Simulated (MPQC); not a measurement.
# CH4Si (SMILES [CH][SiH3]): levels of theory compared

Wanted: a comparison of 4 runs (UHF/STO-3G, UHF/def2-SVP, USVWN5/6-31+G*, UPBE0/def2-SVP) of CH4Si. 

The results are computed with MPQC 2.3.1.

**1. The system as given**

CH4Si has 6 atoms, charge 0, and is taken as a triplet. SMILES: `[CH][SiH3]`. Geometry: relaxed at GFN2-xTB.

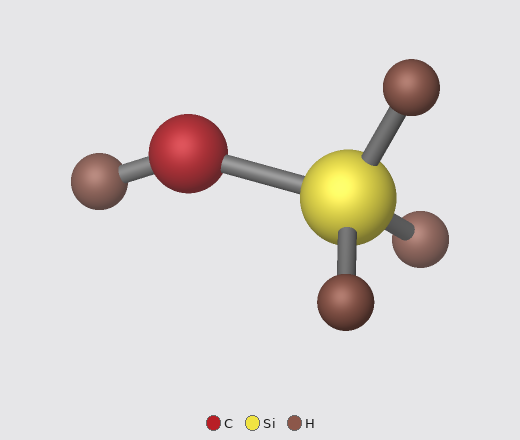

Viewed from a chosen angle; carbon red, silicon yellow, hydrogen brown.

**2. Energy and forces at UHF/STO-3G (run 1)**

run.in

```
molecule<Molecule>: (
  symmetry = c1
  unit = angstrom
  { atoms geometry } = {
    C  [ 0.667310      -0.852170       0.734600 ]
    Si [ -0.258900       0.404300      -0.178590 ]
    H  [ 1.137890      -1.813490       0.730980 ]
    H  [ -1.544120      -0.143200      -0.644620 ]
    H  [ 0.511450       0.860970      -1.347520 ]
    H  [ -0.513620       1.543590       0.705170 ]
  }
)
basis<GaussianBasisSet>: (
  name = "STO-3G"
  molecule = $:molecule
  basisdir = "."
  puream = yes
)
mpqc: (
  checkpoint = no
  savestate = no
  restart = no
  do_energy = yes
  do_gradient = yes
  optimize = no
  mole<UHF>: (
    molecule = $:molecule
    basis = $:basis
    total_charge = 0
    multiplicity = 3
    memory = 1000000000
    print_evals = yes
    print_npa = yes
    maxiter = 120
    value_accuracy = 1e-08
    guess_wavefunction<UHF>: (
      molecule = $:molecule
      total_charge = 0
      multiplicity = 3
      memory = 1000000000
      value_accuracy = 1e-3
      basis<GaussianBasisSet>: (
        name = "STO-3G"
        molecule = $:molecule
      )
    )
  )
)
```

The basis set STO-3G is read from a file made from the Basis Set Exchange's data (not shown).

The run is started by

```bash
$ mpqc -o run.out run.in
```

Standard output:

```text
MPQC: Massively Parallel Quantum Chemistry
[...]
      USCF::init: total charge = 0
[...]
      iter     1 energy = -324.7579384035 delta = 4.62832e-01
[...]
  <S^2>      = 2.031190
  total scf energy = -325.2274545492
[...]
Value of the MolecularEnergy: -325.2274545492
  Gradient of the MolecularEnergy:
      1   -0.0018026310
      2   -0.0069743976
      3   -0.0154172766
      4    0.0155742026
      5   -0.0160579738
      6    0.0224224004
      7   -0.0019917207
      8    0.0091012629
      9    0.0072962068
     10   -0.0218990267
     11   -0.0104565382
     12   -0.0078806365
[...]
      symmetry = c1
[...]
      nbasis = 18
[...]
    nalpha = 13
    nbeta = 11
[...]
```

It took 0.28 s on 1 thread of Arm Neoverse N1, shared host.

**3. Energy and gradient at UHF/def2-SVP (run 2)**

job.in

```
% emacs should use -*- KeyVal -*- mode
molecule<Molecule>: (
   symmetry = c1
   unit = angstrom
   { atoms geometry } = {
      C  [ 0.667310    -0.852170     0.734600 ]
      Si [ -0.258900     0.404300    -0.178590 ]
      H  [ 1.137890    -1.813490     0.730980 ]
      H  [ -1.544120    -0.143200    -0.644620 ]
      H  [ 0.511450     0.860970    -1.347520 ]
      H  [ -0.513620     1.543590     0.705170 ]
   }
)
basis<GaussianBasisSet>: (
   name = "def2-SVP"
   molecule = $:molecule
   basisdir = "."
   puream = yes
)
mpqc: (
   checkpoint = no
   savestate = no
   restart = no
   do_energy = yes
   do_gradient = yes
   optimize = no
   mole<UHF>: (
      molecule = $:molecule
      basis = $:basis
      total_charge = 0
      multiplicity = 3
      memory = 1000000000
      print_evals = yes
      print_npa = yes
      maxiter = 120
      value_accuracy = 1e-08
      guess_wavefunction<UHF>: (
         molecule = $:molecule
         total_charge = 0
         multiplicity = 3
         memory = 1000000000
         value_accuracy = 1e-3
         basis<GaussianBasisSet>: (
            name = "STO-3G"
            molecule = $:molecule
         )
      )
   )
)
```

The basis set def2-SVP is read from a file made from the Basis Set Exchange's data (not shown).

The run is started by

```bash
$ mpqc job.in > job.out
```

Standard output:

```text
MPQC: Massively Parallel Quantum Chemistry
[...]
      USCF::init: total charge = 0
[...]
      iter     1 energy = -324.7579384035 delta = 4.62832e-01
[...]
  <S^2>      = 2.021934
  total scf energy = -328.9125109184
[...]
Value of the MolecularEnergy: -328.9125109184
  Gradient of the MolecularEnergy:
      1   -0.0052909260
      2    0.0051464026
      3   -0.0081494863
      4    0.0052032219
      5   -0.0061034233
      6    0.0063108178
      7   -0.0039137799
      8    0.0075991906
      9   -0.0005489805
     10    0.0042336995
     11    0.0010136967
     12    0.0018230840
[...]
      symmetry = c1
[...]
      nbasis = 52
[...]
    nalpha = 13
    nbeta = 11
[...]
```

It took 5.4 s on 1 thread of Arm Neoverse N1, shared host; peak memory 0.2 GiB.

Run 3 isn't shown in full; the table further down has it.

**4. Energy and forces at UPBE0/def2-SVP (run 4)**

mol.in

```
% CH4Si
molecule<Molecule>: (
    symmetry = c1
    unit = angstrom
    { atoms geometry } = {
        C  [ 0.667310      -0.852170       0.734600 ]
        Si [ -0.258900       0.404300      -0.178590 ]
        H  [ 1.137890      -1.813490       0.730980 ]
        H  [ -1.544120      -0.143200      -0.644620 ]
        H  [ 0.511450       0.860970      -1.347520 ]
        H  [ -0.513620       1.543590       0.705170 ]
    }
)
basis<GaussianBasisSet>: (
    name = "def2-SVP"
    molecule = $:molecule
    basisdir = "."
    puream = yes
)
mpqc: (
    checkpoint = no
    savestate = no
    restart = no
    do_energy = yes
    do_gradient = yes
    optimize = no
    mole<UKS>: (
        molecule = $:molecule
        basis = $:basis
        total_charge = 0
        multiplicity = 3
        memory = 1000000000
        print_evals = yes
        print_npa = yes
        maxiter = 120
        value_accuracy = 1e-08
        functional<SumDenFunctional>: (
            a0 = 0.25
            coefs = [ 0.75 1 ]
            funcs: [ <PBEXFunctional>: () <PBECFunctional>: () ]
        )
        integrator<RadialAngularIntegrator>: ( grid = xfine )
        guess_wavefunction<UHF>: (
            molecule = $:molecule
            total_charge = 0
            multiplicity = 3
            memory = 1000000000
            value_accuracy = 1e-3
            basis<GaussianBasisSet>: (
                name = "STO-3G"
                molecule = $:molecule
            )
        )
    )
)
```

The basis set def2-SVP is read from a file made from the Basis Set Exchange's data (not shown).

The run is started by

```bash
$ mpqc -o mol.out mol.in
```

Standard output:

```text
MPQC: Massively Parallel Quantum Chemistry
[...]
      USCF::init: total charge = 0
[...]
      iter     1 energy = -324.7579384035 delta = 4.62832e-01
[...]
  Integrated electron density error = -0.000420021920
  iter     1 energy = -329.3782787382 delta = 1.55490e-01
  Integrated electron density error = -0.000250043822
  iter     2 energy = -329.5482694655 delta = 2.02883e-02
[...]
  Integrated electron density error = -0.000000193238
  iter    18 energy = -329.5623812534 delta = 1.15264e-07
  Integrated electron density error = -0.000000193236
  iter    19 energy = -329.5623812534 delta = 4.60390e-08
  Integrated electron density error = -0.000000193235
  iter    20 energy = -329.5623812534 delta = 2.78291e-08
[...]
  <S^2>      = 2.009480
  total scf energy = -329.5623812534
[...]
  Integrated electron density error = -0.000000196696
  Total Gradient:
[...]
Value of the MolecularEnergy: -329.5623812534
  Gradient of the MolecularEnergy:
      1    0.0026304244
      2   -0.0064947195
      3   -0.0016367619
      4   -0.0017802023
      5    0.0026744753
      6   -0.0015629127
      7   -0.0074433228
      8    0.0138106869
      9   -0.0019667382
     10    0.0086182280
     11    0.0028543066
     12    0.0033698774
[...]
        symmetry = c1
[...]
        nbasis = 52
[...]
      nalpha = 13
      nbeta = 11
[...]
```

Run time: 73 s. Hardware: 1 thread of Arm Neoverse N1, shared host; peak memory 0.19 GiB.

**5. The series**

| run | level | integration grid | energy (Eh) | ⟨S²⟩ | largest force (eV/Å) | wall time |
| --- | --- | --- | --- | --- | --- | --- |
| 1 | UHF/STO-3G | – | -325.227455 | 2.031 | 1.629 | 0.28 s |
| 2 | UHF/def2-SVP | – | -328.912511 | 2.022 | 0.565 | 5.4 s |
| 3 | USVWN5/6-31+G* (spherical functions) | xfine | -328.260063 | 2.006 | 0.948 | 34 s |
| 4 | UPBE0/def2-SVP | xfine | -329.562381 | 2.009 | 0.813 | 73 s |

**6. Outcome**

| quantity | value |
| --- | --- |
| run 4: total energy | -329.56238 Eh |
| run 4: ⟨S²⟩ | 2.009 |
| run 4: largest force on an atom | 0.813 eV/Å |

Totals of different functionals can't be ranked against each other. In run 1 the basis is minimal, so the values are rough. All runs together took 1.9 min, the longest 73 s.
